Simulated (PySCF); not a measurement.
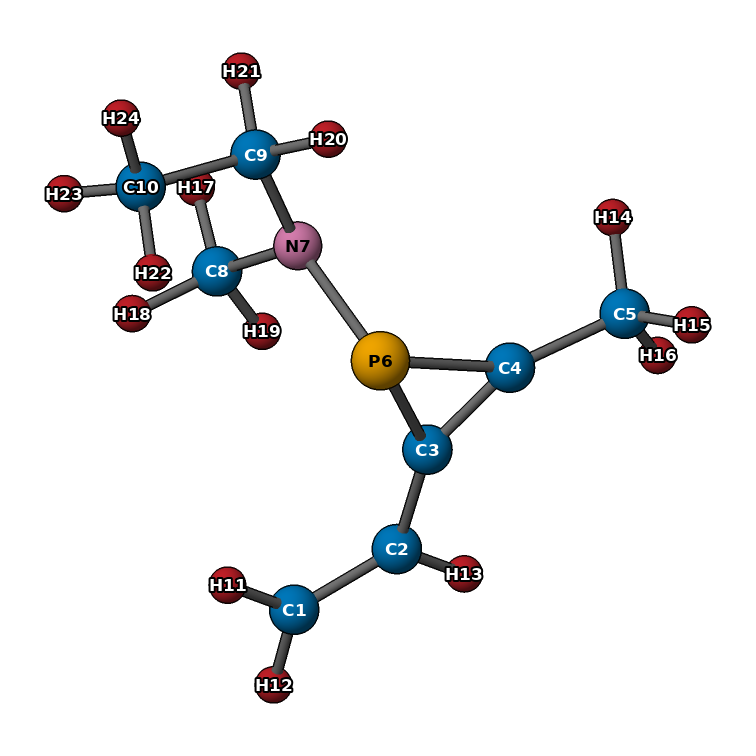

The questions are on IAO charges. The computed structure is the end point of a GFN2-xTB optimisation. No frequency run is at hand to confirm it as a minimum. Properties computed with PBE0/pcSseg-1, gas phase (PySCF 2.14.0).

Give the IAO charges atom by atom.

```csv
atom,value (e)
C1,−0.30
C2,−0.15
C3,−0.18
C4,−0.13
C5,−0.43
P6,0.52
N7,−0.47
C8,−0.30
C9,−0.14
C10,−0.44
H11,0.15
H12,0.16
H13,0.15
H14,0.17
H15,0.17
H16,0.15
H17,0.14
H18,0.11
H19,0.15
H20,0.13
H21,0.13
H22,0.14
H23,0.14
H24,0.14
```

The geometry is semi-empirical. Around P such bond lengths and angles can be off by a tenth of an ångström or more and by several degrees, and values that hang on the shape move with them.

Cost: the PBE0/pcSseg-1 NMR shielding run behind this (24 atoms in its input) needed 71 s (wall time) on one thread of Arm Neoverse V1, with a peak memory of 1.1 GiB. The host was shared with other jobs, which can slow a run.
